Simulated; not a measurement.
# CH5ClGeO: harmonic frequencies at the relaxed geometry in Python

At which frequencies does CH5ClGeO vibrate? Aim: harmonic frequencies at the relaxed geometry, for CH5ClGeO, run from a script. SMILES: [CH3][GeH]([OH])[Cl].

Program: the Python package of the program. Level of theory: CAM-B3LYP/def2-SVP. These are calculated values, not measurements.

**1. The system**

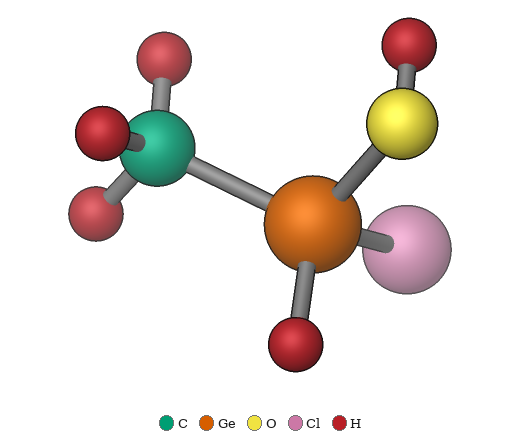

The starting structure, viewed from a chosen angle; carbon teal, germanium orange, oxygen yellow, chlorine pink, hydrogen red.

No structure file is read: the coordinates are typed or built in the script.

**2. Script**

File ch5clgeo_freq.py:

```python
"""Vibrations of CH5ClGeO."""

from dataclasses import dataclass

import dft
import numpy as np


@dataclass(frozen=True)
class Options:
    basis: str = "def2-SVP"
    functional: str = "cam_b3lyp"


settings = Options()

GEOMETRY = """
C    -0.20970    1.09570   -0.31130
Ge   -0.27490   -0.70050    0.30980
O     1.29500   -1.10060    0.98960
Cl   -0.62650   -2.01530   -1.34800
H    -1.24870    1.38350   -0.76840
H    -0.03780    1.83750    0.52290
H     0.54810    1.25850   -1.09990
H    -1.32340   -0.84140    1.39320
H     1.96630   -0.96390    0.29510
"""

system = dft.Crystal.molecule()
for line in GEOMETRY.strip().splitlines():
    symbol, *xyz = line.split()
    system = system.atom(symbol, [float(v) for v in xyz])

calculation = system.calculation()
calculation = calculation.basis(gaussian=settings.basis)
calculation = calculation.functional(settings.functional)
calculation = calculation.scf(lower_state_search="standard")
symbols = [site.symbol for site in system.cartesian_sites]
start = np.array([site.position_ang for site in system.cartesian_sites], dtype=float)
summary = calculation.relax(force_tolerance=0.003).run(threads=1, pin="off").report
end = np.array(summary["positions_ang"])

print("final positions (A) and the move of each atom")
for symbol, xyz, old in zip(symbols, end, start):
    print(f"{symbol:2s} {xyz[0]:10.5f} {xyz[1]:10.5f} {xyz[2]:10.5f}   {np.linalg.norm(xyz - old):7.4f}")

# frequencies need a stationary point, so they are taken at the relaxed geometry
minimum = dft.Crystal.molecule()
for symbol, xyz in zip(symbols, end):
    minimum = minimum.atom(symbol, xyz.tolist())
vibrating = (
    minimum.calculation()
    .basis(gaussian=settings.basis)
    .functional(settings.functional)
    .scf(lower_state_search="standard")
    .phonons(temperatures=(298.15, 498.15, 100))
)
vib = vibrating.run(threads=1, pin="off").report["vibrations"]
sums = vib["harmonic_sums"]
modes = [m["omega_inv_cm"] for m in sums["modes_at_gamma"] if m["rigid_motion"] == "no"]
for number, w in enumerate(modes, start=1):
    print(f"mode {number:2d} {w:9.1f} 1/cm {w / 8065.544 * 1000:8.2f} meV")
print("imaginary modes:", sum(w < 0 for w in modes), " zero-point energy:", round(sums["zero_point_energy_ev"], 4), "eV")
print("T (K)   F_vib (eV)   S_vib (meV/K)   C_vib (meV/K)")
for row in zip(sums["temperatures_k"], sums["vibrational_free_energy_ev"], vib["entropy_ev_per_k"], vib["heat_capacity_ev_per_k"]):
    print(f"{row[0]:6.1f} {row[1]:11.4f} {1000 * row[2]:13.4f} {1000 * row[3]:15.4f}")
```

**3. Running it**

Command:

```sh
python ch5clgeo_freq.py
```

Standard output:

```text
final positions (A) and the move of each atom
C    -0.26664    1.16931   -0.35093    0.1011
Ge   -0.25591   -0.64540    0.32217    0.0596
O     1.30254   -1.09213    1.02312    0.0354
Cl   -0.63545   -1.95481   -1.36878    0.0646
H    -1.25409    1.40841   -0.76978    0.0255
H    -0.04175    1.87260    0.46355    0.0691
H     0.48601    1.28571   -1.14290    0.0803
H    -1.27637   -0.95423    1.41537    0.1242
H     2.03006   -1.13595    0.39118    0.2071
mode  1     107.5 1/cm    13.32 meV
mode  2     146.7 1/cm    18.19 meV
mode  3     168.1 1/cm    20.84 meV
mode  4     211.7 1/cm    26.25 meV
mode  5     243.0 1/cm    30.13 meV
mode  6     418.3 1/cm    51.86 meV
mode  7     620.4 1/cm    76.92 meV
mode  8     668.4 1/cm    82.87 meV
mode  9     718.4 1/cm    89.07 meV
mode 10     741.6 1/cm    91.95 meV
mode 11     819.1 1/cm   101.56 meV
mode 12     857.9 1/cm   106.36 meV
mode 13     898.2 1/cm   111.36 meV
mode 14    1276.3 1/cm   158.24 meV
mode 15    1435.6 1/cm   178.00 meV
mode 16    1438.0 1/cm   178.29 meV
mode 17    2220.3 1/cm   275.28 meV
mode 18    3069.1 1/cm   380.52 meV
mode 19    3174.9 1/cm   393.64 meV
mode 20    3177.2 1/cm   393.92 meV
mode 21    3886.2 1/cm   481.82 meV
imaginary modes: 0  zero-point energy: 1.6302 eV
T (K)   F_vib (eV)   S_vib (meV/K)   C_vib (meV/K)
 298.1      1.5445        0.6531          0.7033
 398.1      1.4677        0.8802          0.8681
 498.1      1.3691        1.0890          0.9945
```

It took 4.4 min on 1 thread of Arm Neoverse V2, shared host; peak memory 0.36 GiB.

Lines on the test bed's own set-up are left out of the output.

A comment line of the script is reworded here; the code is as run.

**4. Run by run**

The 2 runs, in the order started:

```csv
run,kind of run,energy from run 1 (eV),SCF cycles in all,CPU time (s)
1,relaxation,0.0000,72,52
2,phonons,0.0000,341,210
```

**5. The relaxation of run 1, step by step**

Relaxation path:

| step | E - E(step 1) (eV) | largest force component (eV/Å) |
| --- | --- | --- |
| 1 | 0.0000 | 1.8943 |
| 2 | -0.1530 | 0.6675 |
| 3 | -0.1735 | 0.3668 |
| 4 | -0.1780 | 0.1737 |
| 5 | -0.1792 | 0.1619 |
| 6 | -0.1807 | 0.0178 |
| 7 | -0.1808 | 0.0111 |
| 8 | -0.1808 | 0.0017 |

Step 1 is the start.

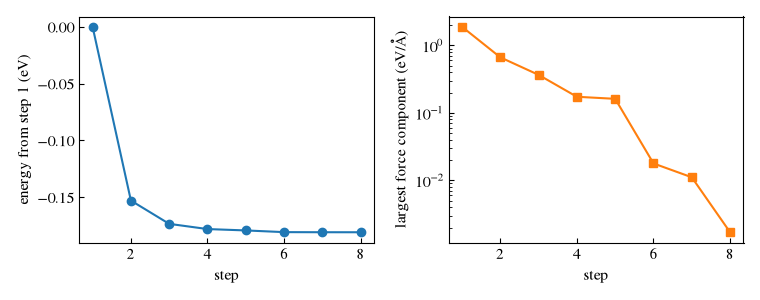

Energy and largest force along the relaxation.

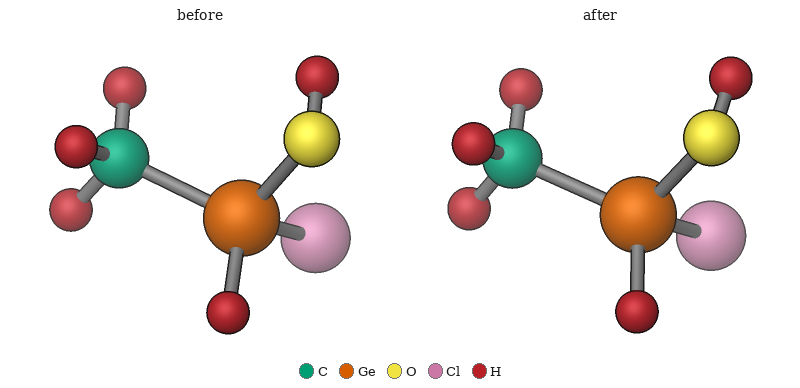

Before and after, at one scale.

Before: Bond lengths: C1–Ge2 1.902 Å, Ge2–O3 1.757 Å, Ge2–Cl4 2.145 Å, C1–H5 1.171 Å, C1–H6 1.129 Å, C1–H7 1.106 Å, Ge2–H8 1.514 Å, O3–H9 0.976 Å. Angles: C1–Ge2–O3 108.1°, C1–Ge2–Cl4 109.4°, C1–Ge2–H8 110.2°, O3–Ge2–Cl4 107.8°, O3–Ge2–H8 108.7°, Cl4–Ge2–H8 112.5°, Ge2–C1–H5 109.2°, Ge2–C1–H6 112.6°, Ge2–C1–H7 113.3°, H5–C1–H6 105.2°, H5–C1–H7 107.1°, H6–C1–H7 109.0°, Ge2–O3–H9 107.9°.

After: Bond lengths: C1–Ge2 1.936 Å, Ge2–O3 1.766 Å, Ge2–Cl4 2.172 Å, C1–H5 1.099 Å, C1–H6 1.099 Å, C1–H7 1.099 Å, Ge2–H8 1.527 Å, O3–H9 0.965 Å. Angles: C1–Ge2–O3 112.3°, C1–Ge2–Cl4 107.1°, C1–Ge2–H8 115.8°, O3–Ge2–Cl4 108.1°, O3–Ge2–H8 104.7°, Cl4–Ge2–H8 108.6°, Ge2–C1–H5 110.0°, Ge2–C1–H6 109.9°, Ge2–C1–H7 110.3°, H5–C1–H6 109.1°, H5–C1–H7 108.5°, H6–C1–H7 109.0°, Ge2–O3–H9 114.6°.

**6. Vibrations**

Frequencies (cm⁻¹; negative: imaginary): 107, 147, 168, 212, 243, 418, 620, 668, 718, 742, 819, 858, 898, 1276, 1436, 1438, 2220, 3069, 3175, 3177, 3886.

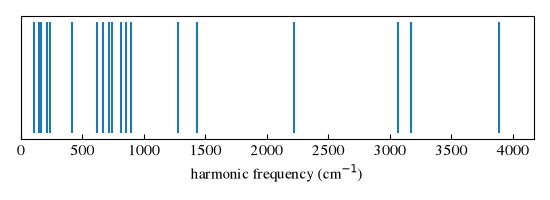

The harmonic frequencies as lines of equal height (no intensities).

**7. Summary of results**

| quantity | value |
| --- | --- |
| runs compared | 2 |
| moves of the relaxation of run 1 | 7 |
| energy gained in run 1 | 0.181 eV |
| last largest force component of run 1 | 0.0017 eV/Å |
| highest frequency | 3886 cm⁻¹ |
| imaginary modes | 0 |
| zero-point energy | 1.630 eV |

What this shows: The dearest, run 2 (phonons), took some 4 times as long as run 1 (relaxation). Run 1: After 7 moves the largest shift is 0.207 Å, of atom 9 (H). All frequencies are real, so the geometry is a minimum. The values are harmonic; measured fundamentals also hold anharmonic shifts, mostly downward for stretches. The frequencies are harmonic and unscaled, in a modest basis. The result belongs to the one conformer reached from this start, and soft torsions count as harmonic oscillators.
